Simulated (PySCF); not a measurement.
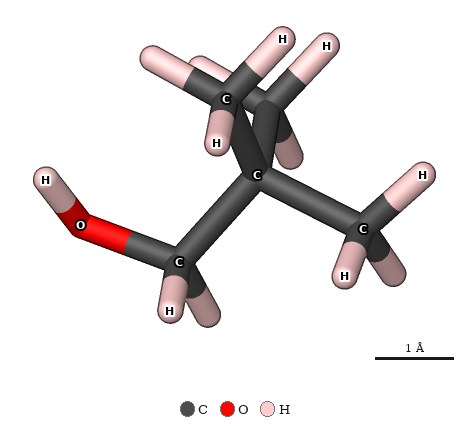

Figure 1. The structure (stick view, seen at a tilt). Bond lengths as drawn: C–C 1.52 to 1.56 Å, C–H 1.05 to 1.11 Å, C–O 1.41 Å and H–O 1.00 Å.

## NMR shielding calculation of C5H12O

System: C5H12O (neopentyl alcohol).
Method: GIAO PBE/pcSseg-1 NMR shielding, non-relativistic, gas phase (PySCF 2.14.0).

The geometry comes from this level: GFN2-xTB, MD frame at 6850.5 fs, 150 K. Figures and captions count atoms from 1; the log counts them from 0 in places.

Input
```
{"job": {"kind": "nmr", "xc": "PBE", "basis": "pcSseg-1", "pop": false}, "charge": 0, "multiplicity": 1}
C      0.665243    -1.831939    -1.596990
C     -0.342001    -1.699728    -0.418175
C     -1.754227    -2.096653    -0.849421
C     -0.438735    -0.219452     0.017712
C      0.141195    -2.644029     0.675892
O     -0.737902    -2.714969     1.777412
H      0.666008    -2.815317    -2.025115
H      0.482211    -1.141171    -2.403319
H      1.614378    -1.591458    -1.167298
H     -1.774617    -3.153403    -1.175404
H     -2.492391    -2.029526    -0.105297
H     -2.178407    -1.524478    -1.684733
H     -1.100658    -0.015091     0.849616
H      0.549224     0.114758     0.335218
H     -0.793538     0.391686    -0.776311
H      0.226108    -3.667547     0.287682
H      1.147295    -2.373719     0.997134
H     -0.846208    -1.840453     2.242879
```

The first line tells a small driver script what to run in PySCF; the rest is the geometry in Å.

Machine: 1 CPU thread, shared host.

Command:
```bash
OMP_NUM_THREADS=1 python <driver script> task.json out
```

The program's output
```
coarse grid: 13960 points
cycle   1  E = -272.3330323042  dE =  3.485e-01  |g| = 8.818e-01  |ddm| = 3.500e+00
cycle   2  E = -271.9913574839  dE =  3.417e-01  |g| = 1.536e+00  |ddm| = 2.569e+00
cycle   3  E = -272.5012979484  dE = -5.099e-01  |g| = 1.738e-01  |ddm| = 1.952e+00
cycle   4  E = -272.5064849330  dE = -5.187e-03  |g| = 6.543e-02  |ddm| = 2.094e-01
cycle   5  E = -272.5074075999  dE = -9.227e-04  |g| = 1.369e-02  |ddm| = 7.105e-02
cycle   6  E = -272.5074392719  dE = -3.167e-05  |g| = 6.887e-03  |ddm| = 1.957e-02
cycle   7  E = -272.5074499590  dE = -1.069e-05  |g| = 7.502e-04  |ddm| = 5.920e-03
cycle   8  E = -272.5074500822  dE = -1.232e-07  |g| = 2.372e-04  |ddm| = 1.107e-03
final grid: 131712 points
cycle   9  E = -272.5730051456  dE = -5.105e-05  |g| = 1.918e-02  |ddm| = 5.166e-02
cycle  10  E = -272.5728266117  dE =  1.785e-04  |g| = 3.419e-02  |ddm| = 4.693e-02
cycle  11  E = -272.5730874955  dE = -2.609e-04  |g| = 3.424e-03  |ddm| = 3.336e-02
cycle  12  E = -272.5730897339  dE = -2.238e-06  |g| = 5.393e-04  |ddm| = 3.489e-03
cycle  13  E = -272.5730897959  dE = -6.201e-08  |g| = 1.373e-04  |ddm| = 6.929e-04
cycle  14  E = -272.5730897995  dE = -3.629e-09  |g| = 4.294e-05  |ddm| = 1.433e-04
cycle  15  E = -272.5730898000  dE = -4.236e-10  |g| = 5.035e-06  |ddm| = 3.801e-05
```

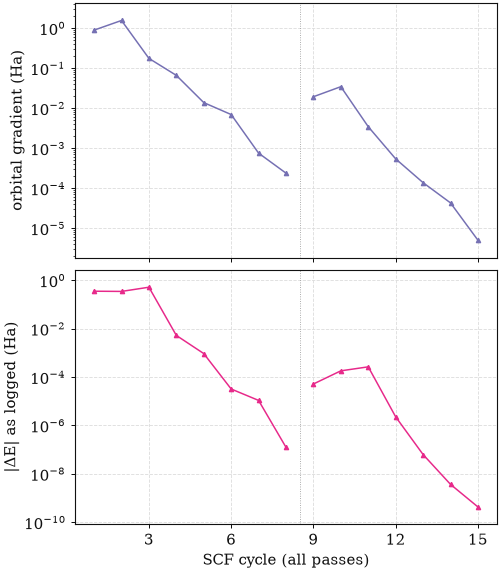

Figure 2. Convergence of the self-consistent field: orbital gradient and size of the energy change against the SCF cycle. The dotted line marks the change from a coarse to the final integration grid. The first 8 cycles use a coarse grid, the final grid takes over at cycle 9, and the field converges after 15 cycles in all.

```
converged SCF energy = -272.5730898000

GIAO shielding tensors (ppm)
atom      isotropic    diamagn.    paramagn.     s11        s22        s33       span
  0 C      156.400     248.464     -92.063    135.249    144.671    189.281     54.032
  1 C      144.797     242.253     -97.456    132.882    142.930    158.578     25.696
  2 C      156.667     242.638     -85.971    134.104    146.991    188.905     54.801
  3 C      159.312     250.547     -91.235    139.134    148.074    190.730     51.597
  4 C      102.662     246.340    -143.678     74.941     94.617    138.429     63.487
  5 O      285.065     387.172    -102.107    254.721    269.715    330.761     76.039
  6 H       31.252      31.270      -0.018     27.430     28.797     37.529     10.099
  7 H       31.023      31.728      -0.705     27.394     28.742     36.934      9.539
  8 H       31.395      32.171      -0.775     27.582     29.257     37.347      9.765
  9 H       30.667      28.725       1.942     26.793     27.470     37.738     10.945
 10 H       30.830      30.509       0.321     26.861     29.447     36.183      9.322
 11 H       30.689      29.619       1.070     27.260     28.302     36.504      9.245
 12 H       30.760      33.822      -3.062     27.016     28.983     36.280      9.264
 13 H       31.153      33.758      -2.605     27.122     28.260     38.077     10.955
 14 H       31.317      34.235      -2.918     27.785     29.267     36.899      9.114
 15 H       27.986      30.072      -2.086     23.513     29.158     31.287      7.773
 16 H       27.897      31.364      -3.467     23.108     29.187     31.396      8.288
 17 H       30.248      32.035      -1.787     21.614     29.109     40.021     18.406
```

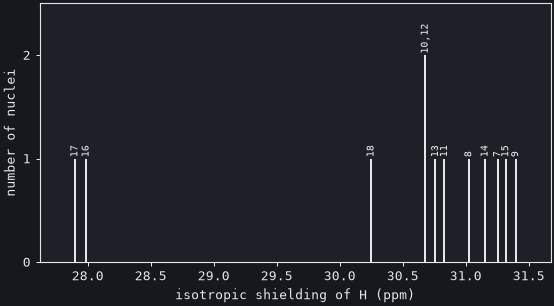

Figure 3. Isotropic shieldings of the hydrogen nuclei in this fixed geometry, labelled by atom number; shielding grows to the right, so chemical shift grows to the left. The least shielded is H17 (27.9 ppm), the most shielded H9 (31.4 ppm).

Key numbers

```tsv
quantity	value
outcome	converged
total energy	−272.573090 hartree
HOMO	−5.97 eV
LUMO	0.23 eV
dipole moment	1.51 D
isotropic shielding, C	102.7 to 159.3 ppm
isotropic shielding, O	285.1 ppm
isotropic shielding, H	27.9 to 31.4 ppm
wall time	29 s
peak memory	0.63 GiB
```

Hardware used: one thread of Arm Neoverse V1. The machine was shared with other jobs.
